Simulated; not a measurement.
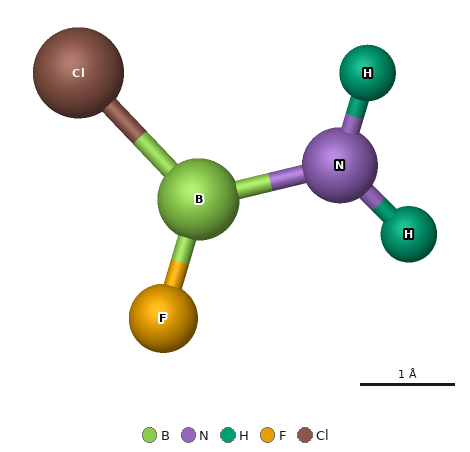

**Figure 1.** The starting structure (ball-and-stick view, seen on its broad side). Bond lengths as drawn: B–Cl 1.86 Å, B–F 1.32 Å, B–N 1.55 Å and H–N 1.06 Å.

**BNH2ClF: geometry relaxation**

- system: BNH2ClF
- method: RKS BHLYP/6-31G*

It belongs to a series of runs on one base structure; here: start relaxed.

## Output
```
The last accepted step is kept in [file] (removed where the run ends without a failure and the disk answers)
Engine: dft, x86_64-unknown-linux-gnu
Functional definition: BHLYP
  parameter a = 0.5
  exchange = (1 - a)*b88_x + a*exact_x
  correlation = lyp_c
717 factors; integrals over basis functions are off by at most 4.4e-4 eV
mean field evaluation 1: about -17435.5008 eV, gradient 4.3e1 eV
mean field evaluation 2: about -17434.8524 eV, gradient 4.6e1 eV
mean field evaluation 4: about -17438.9564 eV, gradient 1.4e0 eV
mean field evaluation 8: about -17438.9880 eV, gradient 3.2e-2 eV
mean field -17438.98795608 eV, -640.8709868154 hartree, gradient 2.3e-5 eV, S^2 0.000000; 0 other end points of the search recorded, 0 dependent functions left out
the calculation of the forces begins
reference -17438.98807868 eV, -640.8709913210 hartree; 20, 20 occupied and 48, 48 virtual orbitals, 717 factors
relax step   1: F+E_penalty+E_count = -17438.98795608 eV  Δ(F+E_penalty+E_count) = +0.000e0 eV  max|allowed force component| = 3.764e0 eV/Å  Δτ_max = 0.0000 Å  (25 SCF iters, accepted)
these checks for a lower state are left out or cut short: starts, cluster_reference, orbital_swaps, neighbouring_geometries, increment
717 factors; integrals over basis functions are off by at most 4.2e-4 eV
mean field evaluation 16: about -17439.2938 eV, gradient 1.0e1 eV
mean field -17439.70914052 eV, -640.8974898547 hartree, gradient 1.3e-5 eV, S^2 0.000000; 0 other end points of the search recorded, 0 dependent functions left out
the calculation of the forces begins
reference -17439.70926072 eV, -640.8974942720 hartree; 20, 20 occupied and 48, 48 virtual orbitals, 717 factors
relax step   2: F+E_penalty+E_count = -17439.70914052 eV  Δ(F+E_penalty+E_count) = -7.212e-1 eV  max|allowed force component| = 1.480e0 eV/Å  Δτ_max = 0.1937 Å  (30 SCF iters, accepted)
these checks for a lower state are left out or cut short: starts, cluster_reference, orbital_swaps, neighbouring_geometries, increment
717 factors; integrals over basis functions are off by at most 3.8e-4 eV
mean field -17439.72697692 eV, -640.8981453303 hartree, gradient 1.2e-5 eV, S^2 0.000000; 0 other end points of the search recorded, 0 dependent functions left out
the calculation of the forces begins
reference -17439.72709581 eV, -640.8981496993 hartree; 20, 20 occupied and 48, 48 virtual orbitals, 717 factors
relax step   3: F+E_penalty+E_count = -17439.72697692 eV  Δ(F+E_penalty+E_count) = -1.784e-2 eV  max|allowed force component| = 1.272e0 eV/Å  Δτ_max = 0.1200 Å  (28 SCF iters, accepted)
these checks for a lower state are left out or cut short: starts, cluster_reference, orbital_swaps, neighbouring_geometries, increment
717 factors; integrals over basis functions are off by at most 3.9e-4 eV
mean field evaluation 32: about -17439.7632 eV, gradient 2.4e-1 eV
mean field -17439.76351811 eV, -640.8994881943 hartree, gradient 1.0e-5 eV, S^2 0.000000; 0 other end points of the search recorded, 0 dependent functions left out
the calculation of the forces begins
reference -17439.76363834 eV, -640.8994926125 hartree; 20, 20 occupied and 48, 48 virtual orbitals, 717 factors
relax step   4: F+E_penalty+E_count = -17439.76351811 eV  Δ(F+E_penalty+E_count) = -3.654e-2 eV  max|allowed force component| = 6.722e-1 eV/Å  Δτ_max = 0.1404 Å  (29 SCF iters, accepted)
these checks for a lower state are left out or cut short: starts, cluster_reference, orbital_swaps, neighbouring_geometries, increment
717 factors; integrals over basis functions are off by at most 3.9e-4 eV
mean field -17439.80932837 eV, -640.9011716902 hartree, gradient 9.5e-6 eV, S^2 0.000000; 0 other end points of the search recorded, 0 dependent functions left out
the calculation of the forces begins
reference -17439.80944779 eV, -640.9011760788 hartree; 20, 20 occupied and 48, 48 virtual orbitals, 717 factors
relax step   5: F+E_penalty+E_count = -17439.80932837 eV  Δ(F+E_penalty+E_count) = -4.581e-2 eV  max|allowed force component| = 3.717e-1 eV/Å  Δτ_max = 0.0923 Å  (29 SCF iters, accepted)
these checks for a lower state are left out or cut short: starts, cluster_reference, orbital_swaps, neighbouring_geometries, increment
717 factors; integrals over basis functions are off by at most 3.8e-4 eV
mean field -17439.81302244 eV, -640.9013074447 hartree, gradient 1.0e-5 eV, S^2 0.000000; 0 other end points of the search recorded, 0 dependent functions left out
the calculation of the forces begins
reference -17439.81314159 eV, -640.9013118233 hartree; 20, 20 occupied and 48, 48 virtual orbitals, 717 factors
relax step   6: F+E_penalty+E_count = -17439.81302244 eV  Δ(F+E_penalty+E_count) = -3.694e-3 eV  max|allowed force component| = 5.065e-2 eV/Å  Δτ_max = 0.0176 Å  (30 SCF iters, accepted)
these checks for a lower state are left out or cut short: starts, cluster_reference, orbital_swaps, neighbouring_geometries, increment
717 factors; integrals over basis functions are off by at most 3.8e-4 eV
mean field -17439.81315552 eV, -640.9013123353 hartree, gradient 2.2e-5 eV, S^2 0.000000; 0 other end points of the search recorded, 0 dependent functions left out
the calculation of the forces begins
reference -17439.81327465 eV, -640.9013167134 hartree; 20, 20 occupied and 48, 48 virtual orbitals, 717 factors
relax step   7: F+E_penalty+E_count = -17439.81315552 eV  Δ(F+E_penalty+E_count) = -1.331e-4 eV  max|allowed force component| = 4.697e-3 eV/Å  Δτ_max = 0.0033 Å  (24 SCF iters, accepted)
717 factors; integrals over basis functions are off by at most 3.8e-4 eV
mean field evaluation 64: about -17439.8130 eV, gradient 2.3e-1 eV
```

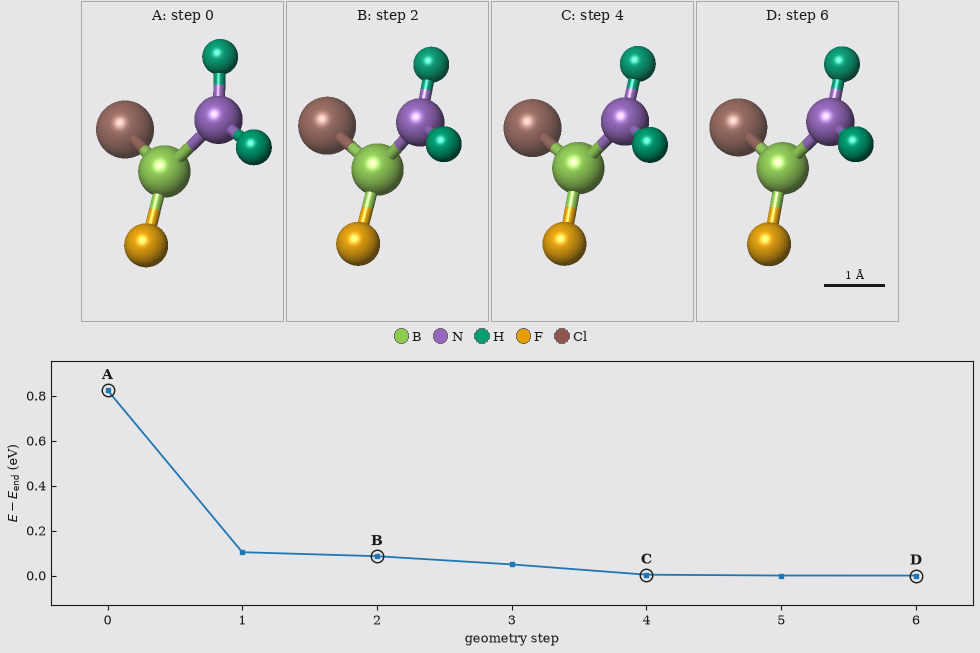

**Figure 2.** Frames of the relaxation (ball-and-stick view, seen at a tilt) above the curves, on which the letters mark them (the first geometry is step 0 here and step 1 in the log).

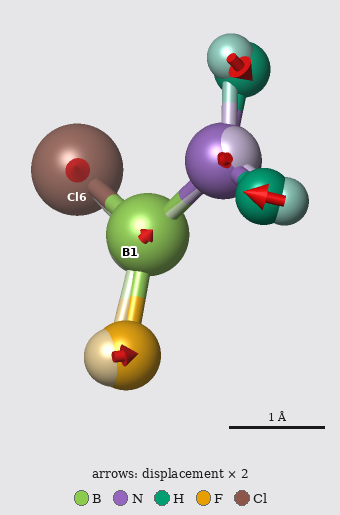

**Figure 3.** Start (faint) and end (solid) with the displacements as red arrows, magnified 2 times (ball-and-stick view, seen at a tilt). The two geometries are laid on each other by the best rigid fit. The largest move after the best rigid fit is that of H4, 0.23 Å. By element the largest moves are H 0.23 Å, Cl 0.17 Å, F 0.14 Å, N 0.09 Å, B 0.08 Å. Among the contacts that change: B1–N2 1.550 → 1.384 Å, B1–Cl6 1.860 → 1.772 Å, N2–H3 1.060 → 1.000 Å. Among the angles that change: H3–N2–H4 120.0° → 115.1°, B1–N2–H3 120.0° → 123.2°. After 6 geometry steps the energy has fallen by 0.825 eV. The largest force component goes from 3.8 to 0.0047 eV/Å. (Atoms are counted from 1 in the order of the input.)

```
mean field -17439.81315552 eV, -640.9013123353 hartree, gradient 2.2e-5 eV, S^2 0.000000; 1 other end points of the search recorded, 0 dependent functions left out
the calculation of the forces begins
reference -17439.81327465 eV, -640.9013167134 hartree; 20, 20 occupied and 48, 48 virtual orbitals, 717 factors
Total energy: -17439.81327465 eV, -640.9013167134 hartree
Atom 0 at    -0.016239     0.011117     0.080483 Å, force    -0.003018    -0.000377     0.003989 eV/Å
Atom 1 at    -0.016126    -0.001447     1.464377 Å, force     0.002175     0.000158    -0.001827 eV/Å
Atom 2 at    -0.848874    -0.081866     2.011730 Å, force     0.004697     0.000422    -0.001543 eV/Å
Atom 3 at     0.833093     0.070623     1.990361 Å, force    -0.002352    -0.000155     0.002817 eV/Å
Atom 4 at     1.111572     0.119446    -0.597836 Å, force     0.002553     0.000229     0.000251 eV/Å
Atom 5 at    -1.531126    -0.117874    -0.829116 Å, force    -0.004055    -0.000278    -0.003687 eV/Å
Dipole moment:     0.102974     0.003576     0.630289 e Å
```

## Trajectory as extended XYZ (Å, eV, eV/Å), 7 frames, from step=1 to step=7
```
6
Properties=species:S:1:pos:R:3:forces:R:3 step=1 energy=-17438.98796
B     0.0000    0.0000    0.0000   -0.8563  -0.0716   3.7639
N     0.0000    0.0000    1.5500   -0.2043  -0.0402  -3.0000
H    -0.8770   -0.2713    2.0800    2.1948   0.9123  -1.0106
H     0.8770    0.2713    2.0800   -2.1406  -0.8754  -1.0295
F     1.1431    0.0000   -0.6600   -0.7594   0.1861   0.2643
Cl   -1.6108    0.0000   -0.9300    1.7658  -0.1111   1.0120
6
Properties=species:S:1:pos:R:3:forces:R:3 step=2 energy=-17439.70914
B     0.0025   -0.0120    0.0597   -0.5904   0.2646   1.4797
N    -0.0074   -0.0149    1.4884   -0.2214  -0.0483  -1.0685
H    -0.8894   -0.0903    2.0122    1.2851   0.1105  -0.4686
H     0.8639    0.0950    2.0145   -1.0225  -0.1514  -0.3432
F     1.1258    0.1259   -0.6169   -0.1975  -0.1306   0.0565
Cl   -1.5630   -0.1037   -0.8377    0.7467  -0.0448   0.3440
6
Properties=species:S:1:pos:R:3:forces:R:3 step=3 energy=-17439.72698
B    -0.0167    0.1003    0.0972    0.1512  -1.2122  -1.2718
N    -0.0142    0.0033    1.4543   -0.0814   0.3225   1.1174
H    -0.8632   -0.0780    1.9828    0.2379   0.0319   0.0442
H     0.8402    0.0340    1.9803   -0.1610   0.0218   0.0471
F     1.1176    0.0990   -0.5914   -0.1903   0.4677   0.0817
Cl   -1.5314   -0.1586   -0.8033    0.0436   0.3683  -0.0186
6
Properties=species:S:1:pos:R:3:forces:R:3 step=4 energy=-17439.76352
B    -0.0516    0.0098    0.0941   -0.2947  -0.0464  -0.3304
N    -0.0334   -0.0044    1.4744    0.0256   0.0092   0.4537
H    -0.8065   -0.0707    2.1060   -0.1903  -0.0263  -0.3166
H     0.8437    0.0644    1.9548    0.0719   0.0170  -0.0940
F     1.0703    0.1190   -0.5780    0.6722   0.0627  -0.0482
Cl   -1.4902   -0.1182   -0.9312   -0.2847  -0.0161   0.3355
6
Properties=species:S:1:pos:R:3:forces:R:3 step=5 energy=-17439.80933
B    -0.0208    0.0197    0.0864   -0.1873  -0.1521  -0.3199
N    -0.0207   -0.0065    1.4643    0.0007   0.0542   0.3717
H    -0.8466   -0.0759    2.0292    0.1210   0.0013  -0.1295
H     0.8398    0.0661    1.9758   -0.0999  -0.0057  -0.0016
F     1.1075    0.1195   -0.5890    0.1075   0.0555  -0.0249
Cl   -1.5269   -0.1231   -0.8467    0.0580   0.0468   0.1043
6
Properties=species:S:1:pos:R:3:forces:R:3 step=6 energy=-17439.81302
B    -0.0167    0.0111    0.0820   -0.0391  -0.0057  -0.0467
N    -0.0163   -0.0018    1.4656    0.0063   0.0026  -0.0507
H    -0.8483   -0.0819    2.0127   -0.0200  -0.0020   0.0278
H     0.8342    0.0711    1.9885    0.0101   0.0000   0.0298
F     1.1109    0.1192   -0.5965    0.0079   0.0018   0.0039
Cl   -1.5315   -0.1177   -0.8324    0.0347   0.0032   0.0358
6
Properties=species:S:1:pos:R:3:forces:R:3 step=7 energy=-17439.81316
B    -0.0162    0.0111    0.0805   -0.0030  -0.0004   0.0040
N    -0.0161   -0.0014    1.4644    0.0022   0.0002  -0.0018
H    -0.8489   -0.0819    2.0117    0.0047   0.0004  -0.0015
H     0.8331    0.0706    1.9904   -0.0024  -0.0002   0.0028
F     1.1116    0.1194   -0.5978    0.0026   0.0002   0.0003
Cl   -1.5311   -0.1179   -0.8291   -0.0041  -0.0003  -0.0037
```

The run was set up as follows.

## The input
```yaml
crystal:
  periodic: [false, false, false]
  atoms:
    - { symbol: B, position_ang: [0.0, 0.0, 0.0] }
    - { symbol: "N", position_ang: [0.0, 0.0, 1.55] }
    - { symbol: H, position_ang: [-0.877, -0.2713, 2.08] }
    - { symbol: H, position_ang: [0.877, 0.2713, 2.08] }
    - { symbol: F, position_ang: [1.1431, 0.0, -0.66] }
    - { symbol: Cl, position_ang: [-1.6108, 0.0, -0.93] }
basis:
  gaussian: { orbitals: "6-31G*" }
hamiltonian:
  xc: { name: BHLYP }
relax:
  f_tol: 0.02
  max_steps: 40
```

Launched with:
```bash
dft run input.yaml --threads 1 --pin off --max-ram 2048MiB --backend cpu --events-out ev --progress --plain --runs-dir out
```

## Results in brief

- outcome: converged
- total energy: −17439.8133 eV
- mean-field energy: −17439.8133 eV
- largest force (length of the vector) at the end: 0.005 eV/Å
- hardware: 1 thread of Intel Xeon (Sapphire Rapids), 16 GiB of memory available, shared host
- wall time: 15 s
- peak memory: 0.17 GiB
